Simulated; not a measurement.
C₃H₇Cl₃OTi (Ti(OiPr)Cl3)

The calculation's input:

```
crystal:
  periodic: [false, false, false]
  atoms:
    - {symbol: Ti, position_ang: [-0.890017, -0.786303, -1.980822]}
    - {symbol: O, position_ang: [-0.051601, -0.840822, -0.474099]}
    - {symbol: C, position_ang: [0.549830, -0.259607, 0.685185]}
    - {symbol: C, position_ang: [-0.537672, -0.014316, 1.716262]}
    - {symbol: C, position_ang: [1.297704, 0.996021, 0.270055]}
    - {symbol: H, position_ang: [1.262611, -1.018069, 1.058878]}
    - {symbol: H, position_ang: [-1.277682, 0.699831, 1.322179]}
    - {symbol: H, position_ang: [-0.099855, 0.402550, 2.636062]}
    - {symbol: H, position_ang: [-1.053773, -0.952108, 1.968484]}
    - {symbol: H, position_ang: [2.030228, 0.769510, -0.518810]}
    - {symbol: H, position_ang: [0.590004, 1.748953, -0.112886]}
    - {symbol: H, position_ang: [1.831566, 1.423848, 1.132267]}
    - {symbol: Cl, position_ang: [0.578419, -0.345528, -3.551408]}
    - {symbol: Cl, position_ang: [-2.319112, 0.873963, -1.822251]}
    - {symbol: Cl, position_ang: [-1.910661, -2.697903, -2.329087]}
basis:
  gaussian: {orbitals: def2-TZVP, initial_orbitals: start.molden}
hamiltonian: {xc: pbe0, dispersion: d4}
scf: {omitted_lower_state_checks: [starts]}
output: {orbitals: {seedname: orbitals}}
```

Run with:

```sh
dft run in.yaml --threads 4 --pin off --events-out ev --progress --plain --max-ram 4787MiB
```

Geometry: r2SCAN-D4/def2-SVP.

The calculation used RKS PBE0-D4/def2-TZVP.

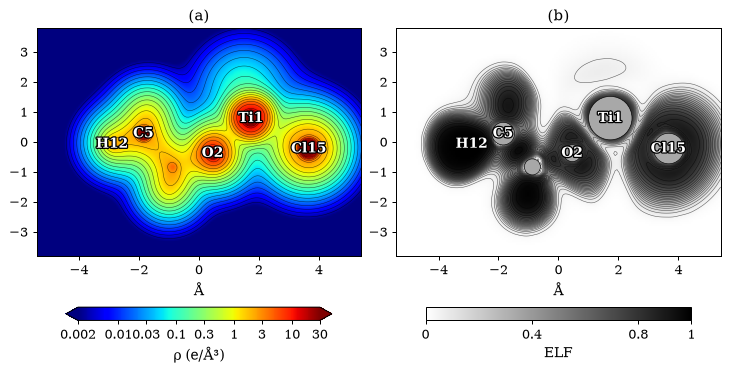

Figure 1. (a) total electron density; (b) ELF on the plane of atoms O2, Ti1 and Cl15. Grey discs cover the atomic cores in the ELF map.

Question: What does the map show?

Answer:
- The plane passes through Ti, O, C, H and Cl nuclei.
- Ti–O (1.73 Å): the density is about 1.2 e/Å³ at the midpoint; the ELF peaks at about 0.80 in the valence shell of O, 0.5 Å from its nucleus, and drops to about 0.25 between the two atoms.
- Ti–Cl (2.19 Å): ρ at the midpoint is about 0.71 e/Å³; the ELF peaks at about 0.85 in the valence shell of Cl, 0.8 Å from its nucleus, and is about 0.50 at the midpoint.
- C–H (1.10 Å): ρ at the midpoint is about 1.9 e/Å³; the ELF climbs to about 1 towards the hydrogen, as it does in any bond to H: a covalent bond by its length.

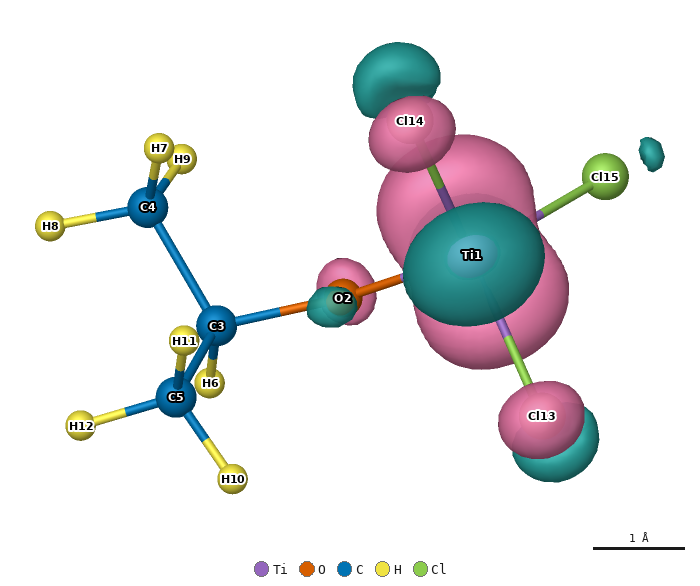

Figure 2. The LUMO at ±0.15 Å⁻³ᐟ² (teal and pink are the two phases), seen at a tilt.

Question: What is the character of this orbital?

Answer: It lies mainly on Ti1 (about 75 %), Cl14 (about 10 %) and Cl13 (about 10 %). Its energy is −2.95 eV.

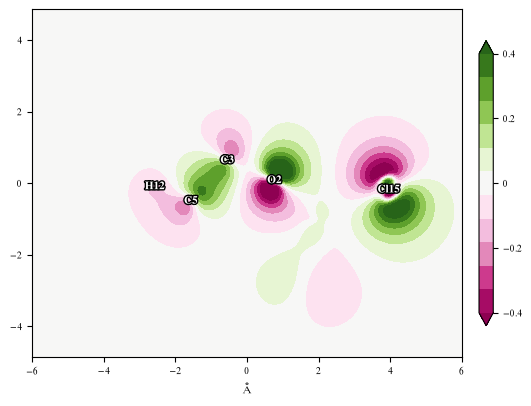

Figure 3. The HOMO−1 on the plane of atoms C3, C5 and H12 (values in Å⁻³ᐟ²; the overall sign is arbitrary).

Question: What is the character of this orbital?

Answer: By Hirshfeld shares it lies mainly on Cl15 (about 40 %), O2 (about 20 %) and Cl13 (about 20 %); largely a combination of lone pairs on Cl15, O2 and Cl13. Its energy is −9.00 eV.

Run time: a run of the PBE0-D4/def2-TZVP single point behind this (15 atoms in its input) took 16 s of wall time on 4 threads of Arm Neoverse V1. The host was shared, and the program was a development build.
